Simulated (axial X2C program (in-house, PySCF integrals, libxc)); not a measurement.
Relativistic diatomic calculation, with input and output: RaNa

- system: RaNa, single determinant with M_S = 1/2 and |Λ| = 0.
- method: B3LYP, spin-free X2C-1e, Ra dyall-cv3z, Na dyall-cv3z (cores contracted) (axial X2C program (in-house, PySCF integrals, libxc))

**Input file**
```
{"zs": [88, 11], "q": 0, "bas": ["dyall-cv3z", "dyall-cv3z"], "levels": ["PBE0", "HF", "B3LYP"], "cc": true, "r0": 3.56, "thr": -1.0, "nmax": 90, "npts": 10, "nst": 2, "ntry": 6}
```

The line is the task of a batch: nuclear charges, charge, bases, the levels to run, a first guess of the distance and further settings. This report covers B3LYP without spin-orbit coupling. The log is that of the reference distance 4.148 Å.

Hardware: 1 thread of Arm Neoverse V2, 24 GiB of memory available, shared host.

The run was one of a batch that the task file lists, launched with:
```bash
python <driver script> task.json out
```

**Log**
```
spin-free X2C-1e  B3LYP
basis functions 251  fitting functions 1262  grid points 5093
iter        total energy     max residual
   1     -25144.630501973     1.18e-01
   2     -25144.632312228     2.42e-03
   3     -25144.632345893     6.51e-04
   4     -25144.632362018     3.52e-04
   5     -25144.632366132     8.55e-05
   6     -25144.632366801     3.78e-05
   7     -25144.632367198     1.58e-05
   8     -25144.632367257     3.34e-06
   9     -25144.632367261     1.02e-06
  10     -25144.632367261     2.53e-07
converged
one-electron -34466.49043560  Coulomb 9660.93640792  exact exchange -90.97781519  xc functional -371.59221681  nuclear repulsion 123.49169242
```

**The points of the curve**

```
R (Å)    E (hartree)  dipole (D; origin at the first atom, positive when the second is positive)  highest filled (eV)  lowest empty (eV)
3.775  −25144.630658                                                                       −0.95                −2.89              −1.79
3.899  −25144.631625                                                                       −0.92                −2.92              −1.81
4.024  −25144.632165                                                                       −0.90                −2.95              −1.83
4.148  −25144.632367                                                                       −0.87                −2.98              −1.85
4.293  −25144.632311                                                                       −0.83                −3.02              −1.87
4.438  −25144.632044                                                                       −0.79                −3.05              −1.88
4.625  −25144.631500                                                                       −0.73                −3.10              −1.89
```

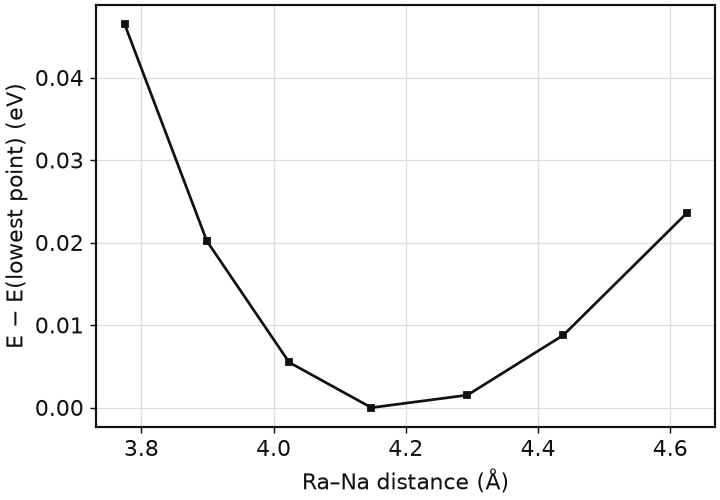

Fig. 1: Energy at 7 bond lengths, for one set of occupations held fixed; the line joins the points. A polynomial of degree 5 through 7 points gives rₑ = 4.187 Å, ωₑ = 69.38 cm⁻¹, ωₑxₑ = 0.89 cm⁻¹ and Bₑ = 0.04608 cm⁻¹. The minimum lies 0.15 eV below Ra + Na, each computed as one determinant at the same level.

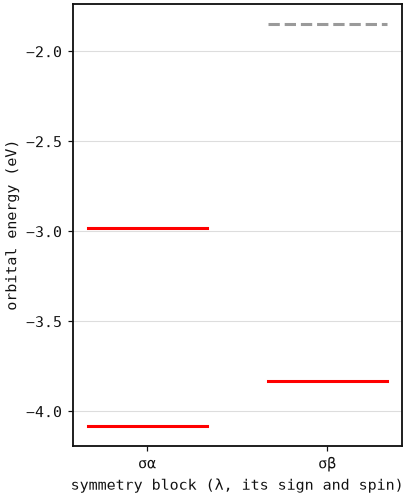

Fig. 2: Orbital energies near the frontier at 4.15 Å, filled (solid) and empty (dashed); a label such as π−α means λ = −1 and α spin. The highest filled orbital (σα; 41 % Na s, 22 % Ra s) lies at −2.98 eV, the lowest empty one (σβ; 46 % Na s, 27 % Ra p) at −1.85 eV.

**Results in brief**

| quantity | value |
| --- | --- |
| outcome | converged |
| bond length rₑ | 4.187 Å |
| ωₑ | 69.38 cm⁻¹ |
| energy at the minimum | −25144.63238 hartree |
| depth below the fragments | 0.15 eV |
| largest ⟨S²⟩ along the curve | 0.76 |
| wall time | 5.9 s |

**Remarks**

Caveats: 7 of the 10 points asked for were kept.
